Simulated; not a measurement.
## Σ3 (111) boundary in fcc Rh with vacancy (substitutional): structure and resistance

Aim: the relaxed structure and the specific resistance of the Σ3 (111) boundary in fcc Rh with vacancy (substitutional).

Method: plane-wave DFT, PBE, PAW files; relaxation of a bicrystal slab with its lowest layers held; PAW set soft_1, in the first sound run; inputs show where later runs differ.

## Step 1: Starting point

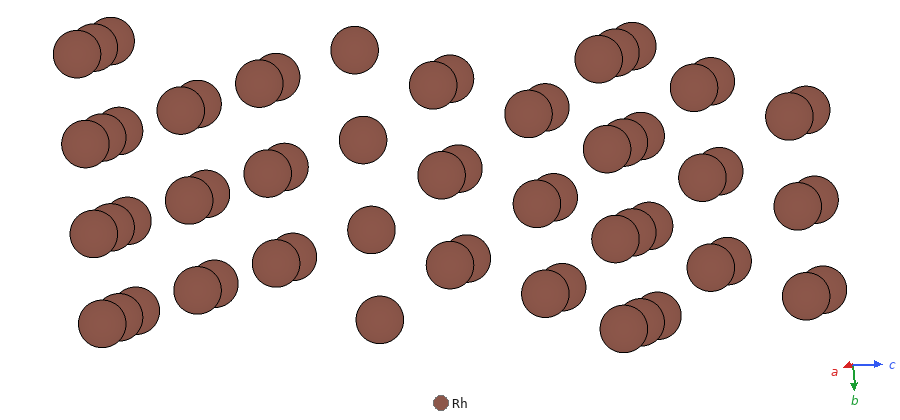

The cell as given, from the side, with the c axis across the page (rhodium brown). 1×3×1 cells are drawn. Some periodic images of atoms are drawn too.

The cell holds 17 atoms: 17 Rh. Its edges and angles: a = 5.378 Å, b = 2.689 Å, c = 28.566 Å, α = 90.0°, β = 90.0°, γ = 120.0°. It derives from Rh. built on the (1 1 1) plane; 2 overlapping atoms removed and the grains opened by 0 Å. Vacuum lies along c.

## Step 2: Relaxing the bicrystal

The boundary is built by mirroring the lower grain in the boundary plane and removing any atoms that overlap; then the vacancy is put in at the boundary. A thin bicrystal slab is relaxed first, with the lowest layers held and the upper grain free to shift and open.

File input.yaml:

```yaml
crystal:
  lattice:
    - [5.378395599, 0.0, 0.0]
    - [-1.3445988998, 2.3289136102, 0.0]
    - [0.0, 0.0, 28.5657664704]
  atoms:
    - { symbol: Rh, position: [0.5, 1.0, 0.1750346872] }
    - { symbol: Rh, position: [1.0, 1.0, 0.1750346872] }
    - { symbol: Rh, position: [0.6666666666, 0.6666666666, 0.2519001483] }
    - { symbol: Rh, position: [0.1666666666, 0.6666666666, 0.2519001483] }
    - { symbol: Rh, position: [0.8333333333, 0.3333333333, 0.3287656093] }
    - { symbol: Rh, position: [0.3333333333, 0.3333333333, 0.3287656093] }
    - { symbol: Rh, position: [0.5, 0.0, 0.4056310703] }
    - { symbol: Rh, position: [0.8333333333, 0.3333333333, 0.4824965313] }
    - { symbol: Rh, position: [0.3333333333, 0.3333333333, 0.4824965313] }
    - { symbol: Rh, position: [0.6666666666, 0.6666666666, 0.5593619923] }
    - { symbol: Rh, position: [0.1666666666, 0.6666666666, 0.5593619923] }
    - { symbol: Rh, position: [0.5, 1.0, 0.6362274533] }
    - { symbol: Rh, position: [1.0, 1.0, 0.6362274533] }
    - { symbol: Rh, position: [0.3333333333, 0.3333333333, 0.7130929143] }
    - { symbol: Rh, position: [0.8333333333, 0.3333333333, 0.7130929143] }
    - { symbol: Rh, position: [0.1666666666, 0.6666666666, 0.7899583753] }
    - { symbol: Rh, position: [0.6666666666, 0.6666666666, 0.7899583753] }
kpoints:
  mp_grid: { grid: [10, 10, 1] }
hamiltonian:
  xc: pbe
  pseudopotentials: { kind: paw, paw: { folder: soft_1 } }
scf:
  occupations: { method: fermi_dirac, width: 0.1 }
relax:
  f_tol: 0.03
  max_steps: 80
  constraints: [{ sites: [0, 1, 2, 3] }]
```

Started as:

```bash
$ dft run input.yaml --threads 4 --pin off --max-ram 15360MiB --backend cpu --events-out ev --progress --plain --runs-dir out
```

Numbers of over 12 decimals in the logs are rounded to 6 here.

The log of the run:

```text
Engine: dft, aarch64-unknown-linux-gnu
Pseudopotentials: kind: paw
Pseudopotential: Rh, paw, valence charge 17, recommended cutoff 420 eV (normal), soft_1/Rh.paw
Functional definition: PBE
  parameter kappa = 0.804
  parameter beta = 0.066725
  exchange = pbe_x(kappa = kappa, mu = beta*pi^2/3)
  correlation = pbe_c(beta = beta)
Crystal: 17 atoms, lattice volume = 357.810 Å³
Basis set: ecut = 420 eV, 6981 PW (Γ), exchange–correlation on 72×36×384 points (8 copies of the dense FFT grid, shifted against one another)
Bands: 174, of which v1, the nominal top of the filled ones, is band 145 counted from 1 (144 counted from 0)
Symmetry: 2 space group operations
Space group: Pm (ITA 6), of the structure as read, at distance tolerance 7.1e-5 Å
k-points: 36 of 100 (time reversal used)
Non-local potential: Rh, projectors of the file, l = 0: 3, l = 1: 2, l = 2: 2, l = 3: 1
PAW form: soft (Blöchl's): semilocal exchange-correlation on the pseudo side does not see the compensation charge
PAW one-centre angular grid: Rh, 590 points (default); XC on 64 Gauss nodes
Initial density: superposition of atomic densities (neutral atoms: chi_scale 0, normalization atom)
Initial wavefunctions: pseudopotential atomic-orbital guess
Functional: x = pbe(κ = 0.804, μ = 0.219515), c = pbe(β = 0.066725)
SCF iter   1: F=—  HF=-108852.770285 eV  |F-HF|=—  |Δ(HF+E_count)|=         —  Δρ=8.51e-2  dr2=3.02e1  ethr=3.10e-3  ⟨swp⟩=6.0  Hψ=21562  notcnv=0  defer=79
preconditioner: auto → LDOS  [metal: Δε(μ)=0.010 eV  Ē_g=5.808 eV  σ=0.100 eV  W_gap=0.03  n_scr=86 (ndim 8)  ℏωp=24.3 eV  f_vac=0.282  D(μ)=23.08/eV (n_scr^D=248)  β→1.0]
SCF iter   2: F=—  HF=-108856.419317 eV  |F-HF|=—  |Δ(HF+E_count)|=    3.65e0  Δρ=1.02e-1  dr2=3.72e1  ethr=3.10e-3  ⟨swp⟩=3.0  Hψ=16885  notcnv=0  defer=191
SCF iter   3: F=—  HF=-108845.527906 eV  |F-HF|=—  |Δ(HF+E_count)|=    1.09e1  Δρ=1.53e-2  dr2=8.05e-1  ethr=3.10e-3  ⟨swp⟩=2.3  Hψ=13334  notcnv=0  defer=262
SCF iter   4: F=—  HF=-108845.353576 eV  |F-HF|=—  |Δ(HF+E_count)|=   1.74e-1  Δρ=3.92e-3  dr2=1.47e-1  ethr=2.78e-4  ⟨swp⟩=3.4  Hψ=15410  notcnv=0  defer=240
SCF iter   5: F=—  HF=-108845.329946 eV  |F-HF|=—  |Δ(HF+E_count)|=   2.36e-2  Δρ=1.26e-3  dr2=1.45e-2  ethr=5.08e-5  ⟨swp⟩=2.0  Hψ=9065  notcnv=0  defer=240
SCF iter   6: F=—  HF=-108845.330640 eV  |F-HF|=—  |Δ(HF+E_count)|=   6.93e-4  Δρ=4.05e-4  dr2=2.70e-3  ethr=5.03e-6  ⟨swp⟩=2.0  Hψ=9222  notcnv=0  defer=240
SCF iter   7: F=—  HF=-108845.330680 eV  |F-HF|=—  |Δ(HF+E_count)|=   4.05e-5  Δρ=2.23e-4  dr2=3.44e-4  ethr=9.33e-7  ⟨swp⟩=2.0  Hψ=8470  notcnv=0  defer=240
SCF iter   8: F=—  HF=-108845.330643 eV  |F-HF|=—  |Δ(HF+E_count)|=   3.75e-5  Δρ=6.58e-5  dr2=2.99e-5  ethr=1.19e-7  ⟨swp⟩=2.2  Hψ=9053  notcnv=0  defer=240
SCF iter   9: F=-108845.330642 eV  HF=-108845.330645 eV  |F-HF|=3.48e-6  |Δ(HF+E_count)|=   2.71e-6  Δρ=2.52e-5  dr2=5.44e-6  ethr=7.79e-9  ⟨swp⟩=4.1  Hψ=19688  notcnv=0
SCF 1 converged in 9 iterations: F = -108845.330642 eV  dr2 = 5.44e-6
  greatest PAW one-centre occupation: 1.000 electrons in one spin orbital (limit 2), on the Rh atom at site 11 (counted from 0), in its partial waves of l = 0
relax step   1: F+E_penalty+E_count = -108845.33064198 eV  Δ(F+E_penalty+E_count) = +0.000e0 eV  max|allowed force component| = 6.094e-1 eV/Å  Δτ_max = 0.0000 Å  (9 SCF iters, dr2 threshold 2.25e-5 eV, accepted)
Initial density: handed on by an earlier stage of this run
Initial wavefunctions: those handed on with the density
iter 1 solved again at ethr=9.54e-4 eV; its pass at ethr=3.10e-3 eV (dr2=2.76e0 eV) is discarded
SCF iter   1: F=—  HF=-108845.494635 eV  |F-HF|=—  |Δ(HF+E_count)|=         —  Δρ=1.31e-2  dr2=2.75e0  ethr=9.54e-4  ⟨swp⟩=1.0  Hψ=22319  notcnv=0  defer=196
preconditioner: auto → LDOS  [metal: Δε(μ)=0.006 eV  Ē_g=5.642 eV  σ=0.100 eV  W_gap=0.01  n_scr=86 (ndim 8)  ℏωp=24.3 eV  f_vac=0.283  D(μ)=26.44/eV (n_scr^D=310)  β→1.0]
SCF iter   2: F=—  HF=-108845.455051 eV  |F-HF|=—  |Δ(HF+E_count)|=   3.96e-2  Δρ=4.87e-3  dr2=2.65e-1  ethr=9.53e-4  ⟨swp⟩=2.0  Hψ=6448  notcnv=0  defer=196
SCF iter   3: F=—  HF=-108845.438182 eV  |F-HF|=—  |Δ(HF+E_count)|=   1.69e-2  Δρ=3.41e-3  dr2=8.97e-2  ethr=9.19e-5  ⟨swp⟩=2.3  Hψ=11020  notcnv=0  defer=196
SCF iter   4: F=—  HF=-108845.425134 eV  |F-HF|=—  |Δ(HF+E_count)|=   1.30e-2  Δρ=8.36e-4  dr2=4.48e-3  ethr=3.10e-5  ⟨swp⟩=2.0  Hψ=9024  notcnv=0  defer=196
SCF iter   5: F=—  HF=-108845.425647 eV  |F-HF|=—  |Δ(HF+E_count)|=   5.13e-4  Δρ=1.79e-4  dr2=2.94e-4  ethr=1.55e-6  ⟨swp⟩=2.6  Hψ=12117  notcnv=0  defer=205
SCF iter   6: F=—  HF=-108845.425653 eV  |F-HF|=—  |Δ(HF+E_count)|=   6.80e-6  Δρ=6.13e-5  dr2=4.99e-5  ethr=1.02e-7  ⟨swp⟩=2.1  Hψ=9580  notcnv=0  defer=205
SCF iter   7: F=-108845.425647 eV  HF=-108845.425653 eV  |F-HF|=5.97e-6  |Δ(HF+E_count)|=   5.65e-7  Δρ=2.62e-5  dr2=6.71e-6  ethr=8.03e-9  ⟨swp⟩=4.9  Hψ=19230  notcnv=0
SCF 2 converged in 7 iterations: F = -108845.425647 eV  dr2 = 6.71e-6
  greatest PAW one-centre occupation: 1.000 electrons in one spin orbital (limit 2), on the Rh atom at site 5 (counted from 0), in its partial waves of l = 0
relax step   2: F+E_penalty+E_count = -108845.42564695 eV  Δ(F+E_penalty+E_count) = -9.500e-2 eV  max|allowed force component| = 2.313e-1 eV/Å  Δτ_max = 0.1931 Å  (7 SCF iters, dr2 threshold 2.32e-5 eV, accepted)
iter 1 solved again at ethr=9.92e-4 eV; its pass at ethr=3.10e-3 eV (dr2=2.87e0 eV) is discarded
SCF iter   1: F=—  HF=-108845.491217 eV  |F-HF|=—  |Δ(HF+E_count)|=         —  Δρ=1.02e-2  dr2=2.70e0  ethr=9.92e-4  ⟨swp⟩=1.1  Hψ=21329  notcnv=0  defer=198
preconditioner: auto → LDOS  [metal: Δε(μ)=0.005 eV  Ē_g=5.672 eV  σ=0.100 eV  W_gap=0.01  n_scr=86 (ndim 8)  ℏωp=24.3 eV  f_vac=0.287  D(μ)=26.43/eV (n_scr^D=310)  β→1.0]
SCF iter   2: F=—  HF=-108845.466733 eV  |F-HF|=—  |Δ(HF+E_count)|=   2.45e-2  Δρ=3.55e-3  dr2=1.02e-1  ethr=9.34e-4  ⟨swp⟩=2.0  Hψ=6720  notcnv=0  defer=198
SCF iter   3: F=—  HF=-108845.453732 eV  |F-HF|=—  |Δ(HF+E_count)|=   1.30e-2  Δρ=2.74e-3  dr2=4.80e-2  ethr=3.53e-5  ⟨swp⟩=2.9  Hψ=13470  notcnv=0  defer=198
SCF iter   4: F=—  HF=-108845.445349 eV  |F-HF|=—  |Δ(HF+E_count)|=   8.38e-3  Δρ=4.66e-4  dr2=1.67e-3  ethr=1.66e-5  ⟨swp⟩=2.1  Hψ=10304  notcnv=0  defer=198
SCF iter   5: F=—  HF=-108845.446080 eV  |F-HF|=—  |Δ(HF+E_count)|=   7.31e-4  Δρ=1.66e-4  dr2=4.13e-4  ethr=5.79e-7  ⟨swp⟩=3.0  Hψ=11666  notcnv=0  defer=203
SCF iter   6: F=—  HF=-108845.446077 eV  |F-HF|=—  |Δ(HF+E_count)|=   3.00e-6  Δρ=7.70e-5  dr2=7.36e-5  ethr=1.43e-7  ⟨swp⟩=1.3  Hψ=6556  notcnv=0  defer=203
SCF iter   7: F=-108845.446076 eV  HF=-108845.446078 eV  |F-HF|=2.04e-6  |Δ(HF+E_count)|=   1.42e-6  Δρ=1.88e-5  dr2=2.48e-6  ethr=1.16e-9  ⟨swp⟩=4.3  Hψ=25273  notcnv=0
SCF 3 converged in 7 iterations: F = -108845.446076 eV  dr2 = 2.48e-6
relax step   3: F+E_penalty+E_count = -108845.44607631 eV  Δ(F+E_penalty+E_count) = -2.043e-2 eV  max|allowed force component| = 5.710e-2 eV/Å  Δτ_max = 0.0946 Å  (7 SCF iters, dr2 threshold 3.34e-6 eV, accepted)
SCF iter   1: F=—  HF=-108845.446365 eV  |F-HF|=—  |Δ(HF+E_count)|=         —  Δρ=1.12e-3  dr2=1.51e-2  ethr=1.49e-4  ⟨swp⟩=2.5  Hψ=10632  notcnv=0  defer=206
preconditioner: auto → LDOS  [metal: Δε(μ)=0.003 eV  Ē_g=5.669 eV  σ=0.100 eV  W_gap=0.01  n_scr=86 (ndim 8)  ℏωp=24.3 eV  f_vac=0.287  D(μ)=26.31/eV (n_scr^D=310)  β→1.0]
SCF iter   2: F=—  HF=-108845.446082 eV  |F-HF|=—  |Δ(HF+E_count)|=   2.83e-4  Δρ=4.38e-4  dr2=1.35e-3  ethr=5.22e-6  ⟨swp⟩=2.1  Hψ=8842  notcnv=0  defer=206
SCF iter   3: F=—  HF=-108845.445945 eV  |F-HF|=—  |Δ(HF+E_count)|=   1.36e-4  Δρ=3.20e-4  dr2=5.71e-4  ethr=4.67e-7  ⟨swp⟩=2.9  Hψ=12315  notcnv=0  defer=206
SCF iter   4: F=—  HF=-108845.445843 eV  |F-HF|=—  |Δ(HF+E_count)|=   1.02e-4  Δρ=1.18e-4  dr2=8.32e-5  ethr=1.98e-7  ⟨swp⟩=2.0  Hψ=8653  notcnv=0  defer=206
SCF iter   5: F=—  HF=-108845.446904 eV  |F-HF|=—  |Δ(HF+E_count)|=   1.06e-3  Δρ=2.97e-5  dr2=8.40e-6  ethr=2.88e-8  ⟨swp⟩=2.1  Hψ=9322  notcnv=0  defer=206
SCF iter   6: F=—  HF=-108845.446903 eV  |F-HF|=—  |Δ(HF+E_count)|=   9.53e-7  Δρ=7.85e-6  dr2=4.97e-7  ethr=2.91e-9  ⟨swp⟩=2.1  Hψ=9627  notcnv=0  defer=206
SCF iter   7: F=-108845.446903 eV  HF=-108845.446903 eV  |F-HF|=3.12e-8  |Δ(HF+E_count)|=   8.06e-8  Δρ=2.25e-6  dr2=4.52e-8  ethr=3.46e-11  ⟨swp⟩=5.0  Hψ=23343  notcnv=0
SCF 4 converged in 7 iterations: F = -108845.446903 eV  dr2 = 4.52e-8
relax step   4: F+E_penalty+E_count = -108845.44690277 eV  Δ(F+E_penalty+E_count) = -8.265e-4 eV  max|allowed force component| = 2.403e-2 eV/Å  Δτ_max = 0.0134 Å  (7 SCF iters, accepted)
SCF converged after 7 iterations
Free energy (F): -108845.446903 eV
Harris-Foulkes:  -108845.446903 eV  (|F-HF|=3.12e-8)
Internal energy: -108844.572680 eV  (E = F + TS)
E sigma→0 (E₀):  -108845.009792 eV
Entropy (-TS):   -0.874223 eV (-51.425 meV/atom)
Fermi energy:    12.829499 eV
--- Per-component energies (eV) ---
  E_band       = -4145.394633
  E_kinetic    = 9120.836386
  E_local      = -292166.071096  (includes V_loc(G=0)·N_el)
  E_nonlocal   = 5076.713771
  E_hartree    = 141515.183091
  E_xc         = -3421.552851
  E_vxc        = -4292.469100  (∫ρ·V_xc dr)
  E_paw        = -61258.292711  (= ΣΔE_a)
  E_vpaw       = -4914.708245  (= ΣTr[D̂ρ^β])
  E_aug_tail   = 0.001204  (compensation charges beyond the density's cutoff)
  E_ewald      = 92288.609524
  E_smearing   = -0.874223  (= −TS)
  E_closure    = 0.000000  (closes the sum)
  Σ components = -108845.446903   (vs F -108845.446903, Δ=0.00e0)
--- Forces (eV/Å), atoms counted from 1 ---
  atom   1  Rh     0.09695783     0.05597863     0.18300741
  atom   2  Rh    -0.07058441    -0.04075193     0.15595278
  atom   3  Rh     0.07543302     0.04355127    -0.04806924
  atom   4  Rh    -0.10135188    -0.05851553    -0.30089682
  atom   5  Rh     0.00737018     0.00425518     0.00903207
  atom   6  Rh    -0.00467037    -0.00269644    -0.00831991
  atom   7  Rh     0.00573360     0.00331029     0.00949813
  atom   8  Rh     0.01014599     0.00585779    -0.02402655
  atom   9  Rh    -0.01786422    -0.01031391     0.01323967
  atom  10  Rh    -0.00383112    -0.00221190     0.00062822
  atom  11  Rh     0.00333165     0.00192353    -0.00099303
  atom  12  Rh    -0.00025161    -0.00014527     0.00200578
  atom  13  Rh     0.00025781     0.00014884     0.00444341
  atom  14  Rh     0.00062089     0.00035847     0.00168309
  atom  15  Rh    -0.00070227    -0.00040546     0.00383949
  atom  16  Rh     0.00046705     0.00026965    -0.00058671
  atom  17  Rh    -0.00107693    -0.00062177    -0.00051369
  max |Σ_I F_I| component: 7.59e-5 eV/Å
--- Relaxed structure (4 steps of the walk, 4 accepted, 0 SCFs on fresh bases) ---
  F+E_penalty+E_count = -108845.44690277 eV   max|allowed force component| = 2.403e-2 eV/Å
  atoms:
    - { symbol: Rh, position: [0.5, 1.000000, 0.175035] }
    - { symbol: Rh, position: [1.0, 1.000000, 0.175035] }
    - { symbol: Rh, position: [0.6666666666, 0.6666666666, 0.2519001483] }
    - { symbol: Rh, position: [0.166667, 0.666667, 0.2519001483] }
    - { symbol: Rh, position: [0.834045, 0.334045, 0.329890] }
    - { symbol: Rh, position: [0.330333, 0.330333, 0.328672] }
    - { symbol: Rh, position: [0.494719, -0.0052812, 0.402497] }
    - { symbol: Rh, position: [0.835259, 0.335259, 0.474213] }
    - { symbol: Rh, position: [0.326780, 0.326780, 0.475811] }
    - { symbol: Rh, position: [0.666906, 0.666906, 0.552540] }
    - { symbol: Rh, position: [0.164960, 0.664960, 0.553606] }
    - { symbol: Rh, position: [0.500636, 1.000636, 0.630607] }
    - { symbol: Rh, position: [0.998948, 0.998948, 0.630977] }
    - { symbol: Rh, position: [0.332716, 0.332716, 0.708209] }
    - { symbol: Rh, position: [0.832416, 0.332416, 0.708096] }
    - { symbol: Rh, position: [0.165761, 0.665761, 0.784546] }
    - { symbol: Rh, position: [0.666698, 0.666698, 0.784484] }
```

Run time: 4.4 min. Hardware: 4 threads of Arm Neoverse V1, shared host; peak memory 2.3 GiB; 18 min of CPU time.

Step by step:

```tsv
step	energy less that of the first step (eV)	largest force component (eV/Å)
1	0.0000	0.6094
2	-0.0950	0.2313
3	-0.1154	0.0571
4	-0.1163	0.0240
```

Forces are held to the 2 operations that the run works with; a distortion that breaks them can't arise in this run.

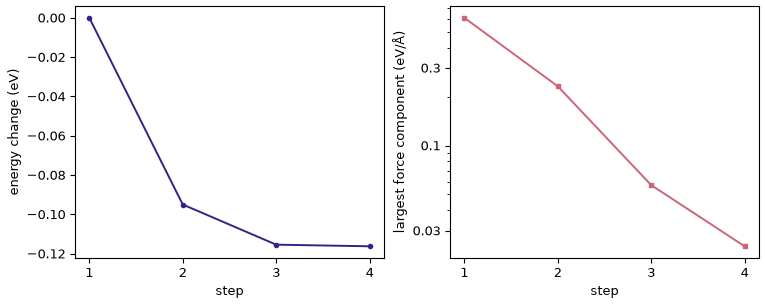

Energy and largest force along the relaxation.

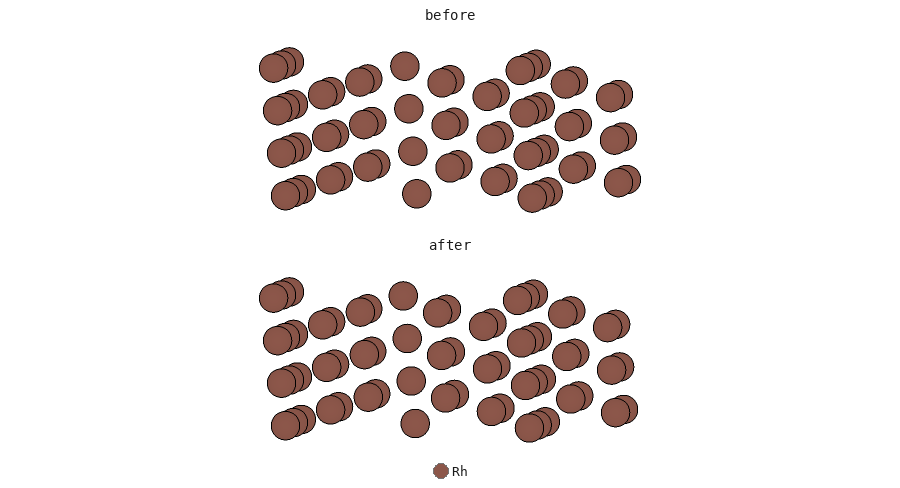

Before and after, at one scale.

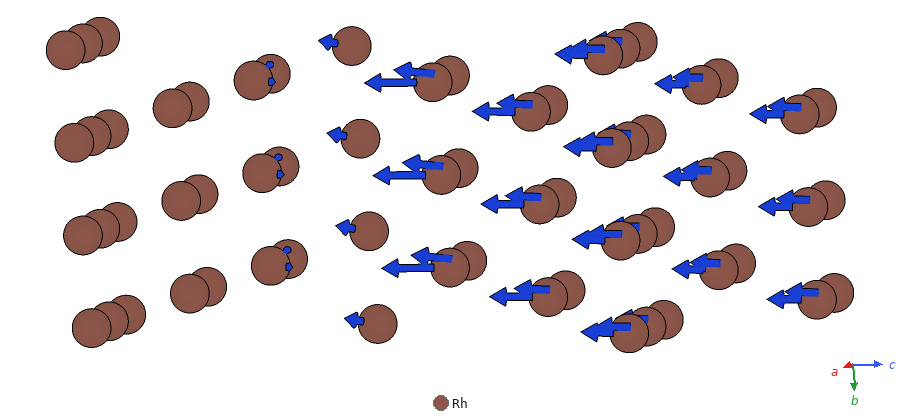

Displacements in the relaxation, exaggerated; the longest in the cell stands for 0.24 Å. 1×3×1 cells are drawn. Some periodic images of atoms are drawn too.

The atoms that moved most (Å):

```tsv
atom	dx	dy	dz	length
Rh8	0.008	0.004	-0.237	0.237
Rh10	0.001	0.001	-0.195	0.195
Rh9	-0.026	-0.015	-0.191	0.193
Rh11	-0.007	-0.004	-0.164	0.165
Rh12	0.003	0.001	-0.161	0.161
Rh17	0.000	0.000	-0.156	0.156
Rh16	-0.004	-0.002	-0.155	0.155
Rh13	-0.004	-0.002	-0.150	0.150
```

Numbers from this step:

```yaml
free_energy: -108845.4469 eV
energy_at_zero_smearing: -108845.0098 eV
fermi_energy: 12.83 eV
```

The largest force component on a free atom ends at 0.024 eV/Å, under the tolerance of 0.03, after 4 steps.

(Continued in part 2 of 2.)

[Logs are printed without paths, hosts, clocks, repeated set-up lines and the standing remarks that a program may print on its own settings, such as how far it seeks lower states.]

[Hosts, paths, dates, database ids (printed as entryN), source tags and the programs' standing remarks are cut or masked in the printed files.]
